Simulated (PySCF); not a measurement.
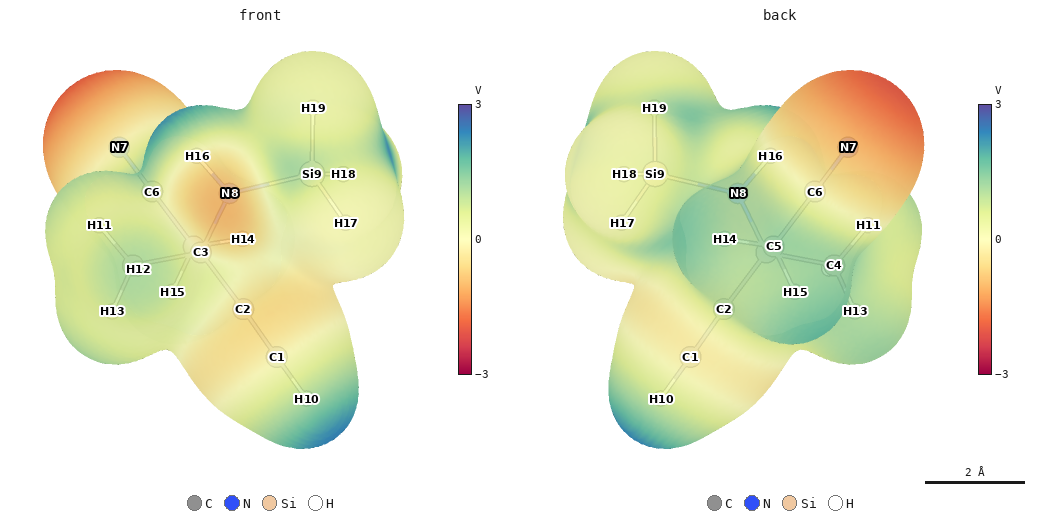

Figure. C₆H₁₀N₂Si (SMILES C#C[C@](C)(CC#N)N[SiH3]). The molecular electrostatic potential painted on the density surface at 0.004 e/bohr³, seen from the front and from behind; the colour scale runs from red (negative) to blue (positive).

Geometry: GFN2-xTB.

Method: PySCF 2.14.0, PBE0/pcSseg-1, SCF density, gas phase, non-relativistic.

```xyz
19

C    -1.3673   -1.8339   -1.5015
C    -0.9010   -1.0506   -0.7266
C    -0.3848   -0.0690    0.2182
C    -1.1391   -0.2157    1.5476
C    -0.6646    1.3421   -0.3944
C    -0.1873    2.3788    0.4764
N     0.2092    3.1770    1.1936
N     1.0275   -0.2739    0.4327
Si    2.1731   -0.7347   -0.7666
H    -1.7623   -2.5324   -2.1777
H    -0.8216    0.5581    2.2448
H    -0.9250   -1.1908    1.9794
H    -2.2124   -0.1305    1.3916
H    -0.1474    1.4177   -1.3545
H    -1.7377    1.4713   -0.5563
H     1.3571    0.2905    1.2020
H     1.8249   -2.0779   -1.2252
H     2.2036    0.1615   -1.9356
H     3.4453   -0.6785   -0.0552
```

### Which sites attract a positive test charge, and which a negative one?

A positive charge is drawn to the negative regions and a negative charge to the positive ones. The most negative region (about −2.0 V, or −46 kcal/mol for a unit charge) lies over N7, the most positive (about +2.4 V, or +55 kcal/mol for a unit charge) over H10. N7 is a likely acceptor of a hydrogen bond.

### How polar is the molecule by this calculation?

Its dipole moment is 3.23 D.

The PBE0/pcSseg-1 NMR shielding run behind this (19 atoms in its input) needed 2.4 min (wall time) on one thread of Intel Xeon at 2.5 GHz, with a peak memory of 1 GiB. The host was shared, so the time is rough.
